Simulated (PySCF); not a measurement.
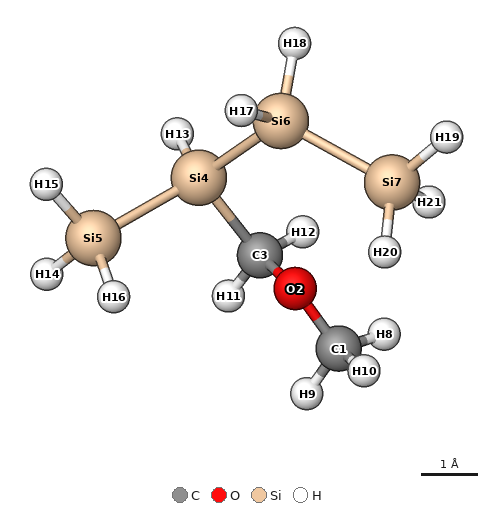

Starting structure of C2H14OSi4. The picture is a ball-and-stick view, seen at a tilt.

The start comes from GFN2-xTB. Its atoms were then displaced at random by about 0.01 Å.

Theory: PySCF, PBE0-D3(BJ)/def2-SVP geometry optimisation, gas phase.

```xyz
21

C    -1.9056    1.6416    0.1462
O    -0.8975    0.7324   -0.0364
C    -1.2964   -0.6058    0.2155
Si    0.3174   -1.6156   -0.2474
Si    0.3203   -1.7817   -2.5712
Si    1.9839   -0.4523    0.8366
Si    1.3667    1.5978    1.6886
H    -2.2859    1.6537    1.1676
H    -2.7615    1.4660   -0.5211
H    -1.5155    2.6481   -0.0641
H    -2.1625   -0.8675   -0.3726
H    -1.5654   -0.7153    1.2829
H    -0.0269   -2.9447    0.3204
H    -0.8166   -2.5090   -3.1494
H     1.5369   -2.4675   -3.0069
H     0.3193   -0.4470   -3.2029
H     3.1092   -0.3090   -0.1152
H     2.5704   -1.2956    1.9011
H     2.3820    2.1622    2.5768
H     1.1150    2.6142    0.6566
H     0.1416    1.5173    2.5180
```

> What does the optimiser find from here?

The energy falls by 8.32 kcal/mol in 17 geometry steps. The atom that moves furthest after the best rigid fit is H14 (1.16 Å). By element the largest moves are H 1.16 Å, Si 0.59 Å, C 0.34 Å, O 0.31 Å. Some distances before and after: C3–Si4 1.959 → 1.909 Å, Si6–Si7 2.304 → 2.347 Å, Si4–Si6 2.303 → 2.342 Å, Si5–H15 1.463 → 1.497 Å. Bond angles that change, for instance: Si5–Si4–Si6 120.3° → 108.2°, C3–Si4–H13 100.4° → 110.3°, Si4–Si6–Si7 115.4° → 107.7°. Among other motions, groups turn about Si4–Si6 by about 30°, Si4–Si5 by about 25°. The run took 9.5 min on 1 thread of Arm Neoverse N1, with other jobs on the host.

The structure at the end:

```xyz
21

C    -2.1967    1.4710    0.1996
O    -1.1584    0.5834   -0.0953
C    -1.3805   -0.7305    0.3517
Si    0.1986   -1.6827   -0.1408
Si    0.5257   -1.2456   -2.4193
Si    1.9641   -0.7106    1.0526
Si    1.5693    1.6004    1.1582
H    -2.3652    1.5531    1.2907
H    -3.1456    1.1576   -0.2762
H    -1.9140    2.4593   -0.1888
H    -2.2758   -1.1759   -0.1286
H    -1.5540   -0.7627    1.4473
H     0.0299   -3.1460    0.1315
H    -0.7688   -1.3494   -3.1633
H     1.4919   -2.2255   -3.0085
H     1.0818    0.1292   -2.6016
H     3.2682   -0.9774    0.3646
H     2.0557   -1.2614    2.4440
H     2.7458    2.2701    1.8014
H     1.3857    2.1848   -0.2026
H     0.3711    1.8809    2.0066
```

The end point in the same view:

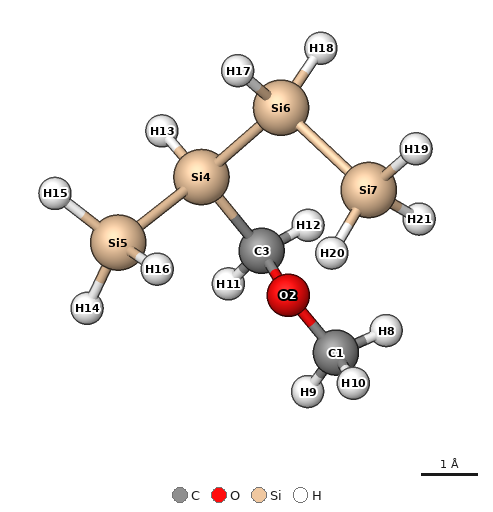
